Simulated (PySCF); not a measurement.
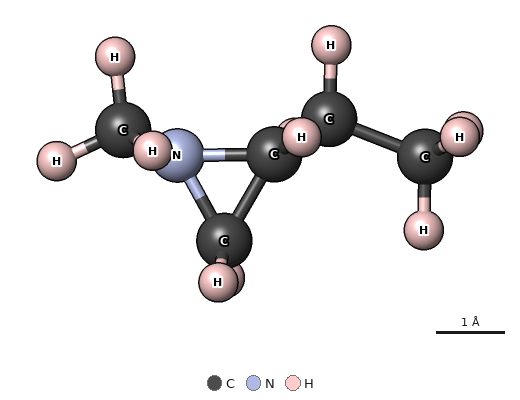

The structure as given in the input (ball-and-stick view, seen at a tilt). Bond lengths as drawn: C–C 1.48 to 1.53 Å, C–H 1.08 to 1.10 Å and C–N 1.44 Å.

## Excited-state calculation of C5H11N

- system: C5H11N
- method: TDA PBE0/def2-SVPD, vertical, gas phase, core orbitals frozen in the response (PySCF 2.14.0)

The geometry comes from this level: GFN2-xTB. It belongs to a series of runs on one base structure; here: PBE0/def2-SVPD; 25 states, TDA; conv 1e-11.

Output
```
final grid: 126128 points
cycle   1  E = -251.3588008126  dE =  6.171e-01  |g| = 3.387e-01  |ddm| = 5.902e+00
cycle   2  E = -251.3585264561  dE =  2.744e-04  |g| = 3.571e-01  |ddm| = 1.458e+00
cycle   3  E = -251.3922363465  dE = -3.371e-02  |g| = 4.788e-02  |ddm| = 6.782e-01
cycle   4  E = -251.3925541668  dE = -3.178e-04  |g| = 2.727e-02  |ddm| = 1.127e-01
cycle   5  E = -251.3927071693  dE = -1.530e-04  |g| = 5.283e-03  |ddm| = 5.602e-02
cycle   6  E = -251.3927132096  dE = -6.040e-06  |g| = 1.460e-03  |ddm| = 1.463e-02
cycle   7  E = -251.3927137267  dE = -5.171e-07  |g| = 3.317e-04  |ddm| = 2.726e-03
cycle   8  E = -251.3927137525  dE = -2.580e-08  |g| = 6.562e-05  |ddm| = 8.085e-04
cycle   9  E = -251.3927137535  dE = -1.023e-09  |g| = 2.375e-05  |ddm| = 1.942e-04
cycle  10  E = -251.3927137536  dE = -1.436e-10  |g| = 4.052e-06  |ddm| = 5.330e-05
cycle  11  E = -251.3927137536  dE = -2.501e-12  |g| = 1.159e-06  |ddm| = 1.440e-05
converged SCF energy = -251.3927137536

Static polarisability (au): isotropic 68.779, principal 60.880 65.181 80.278

Singlet excitations
state   eV       nm        f      main configurations
  1   6.4883    191.1   0.02286   H->L 0.89, H->L+1 0.09
  2   6.8521    180.9   0.01065   H->L+1 0.87, H->L 0.08
  3   7.0558    175.7   0.01534   H->L+2 0.94
  4   7.2080    172.0   0.07101   H->L+3 0.95
  5   7.7024    161.0   0.00297   H->L+4 0.93
  6   7.8238    158.5   0.02456   H->L+5 0.92
  7   8.3634    148.2   0.03539   H->L+6 0.76, H->L+7 0.17
  8   8.4532    146.7   0.03461   H-1->L 0.88
  9   8.4996    145.9   0.03412   H->L+7 0.62, H->L+6 0.17, H-1->L 0.09
 10   8.6951    142.6   0.01903   H-2->L 0.87, H-1->L+1 0.08
 11   8.8019    140.9   0.01355   H->L+8 0.84
 12   8.8739    139.7   0.00544   H-1->L+1 0.84
 13   8.9716    138.2   0.03263   H->L+9 0.75
 14   9.0727    136.7   0.03078   H->L+10 0.69, H->L+9 0.08
 15   9.1119    136.1   0.03639   H-2->L+1 0.42, H-1->L+2 0.30, H->L+10 0.12
 16   9.1450    135.6   0.04180   H-1->L+2 0.49, H-2->L+1 0.33
 17   9.2003    134.8   0.01029   H->L+11 0.82
 18   9.2131    134.6   0.00156   H-1->L+3 0.81
 19   9.3311    132.9   0.02292   H-3->L 0.42, H-2->L+2 0.40
 20   9.3756    132.2   0.00710   H-2->L+2 0.51, H-3->L 0.33
 21   9.4616    131.0   0.01121   H-2->L+3 0.81
 22   9.5297    130.1   0.00253   H->L+12 0.53, H->L+13 0.38
 23   9.5928    129.2   0.00773   H->L+13 0.46, H->L+12 0.23, H->L+14 0.11
 24   9.6744    128.2   0.00223   H-4->L 0.67
 25   9.7517    127.1   0.07876   H-1->L+4 0.61, H-3->L+1 0.21

Triplet excitations (Tamm-Dancoff, eV): 6.2871 6.7374
```

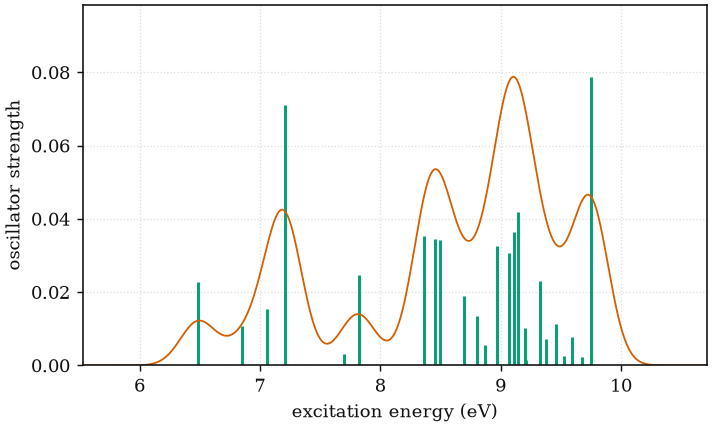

Computed excitations as sticks (degenerate states added up, dark ones marked on the axis), with a Gaussian envelope of 0.35 eV full width at half maximum, scaled to the tallest. Of the 25 states the lowest lies at 6.49 eV (f = 0.023); the strongest line is at 9.75 eV, or 127 nm (f = 0.079).

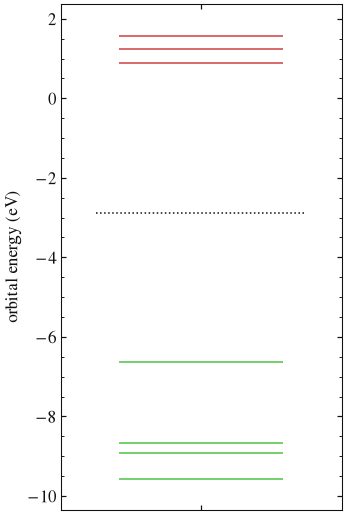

Orbital energies near the frontier; the dotted line parts filled from empty levels, and levels within 0.02 eV of each other stand side by side. Highest filled −6.63 eV, lowest empty 0.88 eV, 7.51 eV apart.

This output came from the following input.

Input file
```
{"job": {"kind": "uv", "xc": "PBE0", "basis": "def2-SVPD", "nstates": 25, "ntriplets": 2, "tda": true, "scf": {"conv": 1e-11}}, "charge": 0, "multiplicity": 1}
C     -2.465006    -0.196967    -0.142898
C     -1.127322    -0.728518     0.362767
C      0.005595     0.204209     0.006759
C      0.706964     0.099398    -1.293837
N      1.331253    -0.354316    -0.075137
C      2.431048     0.410611     0.452424
H     -3.267229    -0.886363     0.108926
H     -2.687380     0.768216     0.308041
H     -2.440217    -0.072255    -1.223165
H     -0.920030    -1.706145    -0.074080
H     -1.166055    -0.847794     1.448149
H     -0.090400     1.207216     0.424997
H      1.070155     1.009350    -1.761857
H      0.430591    -0.684511    -1.985686
H      2.523177     0.198648     1.517872
H      2.310514     1.495795     0.316911
H      3.347343     0.095457    -0.047142
```

The first line tells a small driver script what to run in PySCF; the rest is the geometry in Å.

Command:
```bash
OMP_NUM_THREADS=1 python <driver script> task.json out
```

Key numbers

| quantity | value |
| --- | --- |
| outcome | converged |
| total energy | −251.392714 hartree |
| HOMO | −6.63 eV |
| LUMO | 0.88 eV |
| dipole moment | 1.04 D |
| mean polarisability | 68.78 a.u. |
| lowest singlet excitation | 6.49 eV |
| hardware | 1 CPU thread, shared host |
| wall time | 29 s |
| peak memory | 0.86 GiB |

Remarks

Settings chosen away from the usual ones: PBE0/def2-SVPD; 25 states, TDA; conv 1e-11.

Hardware: one thread of Arm Neoverse V1. The machine was shared with other jobs.
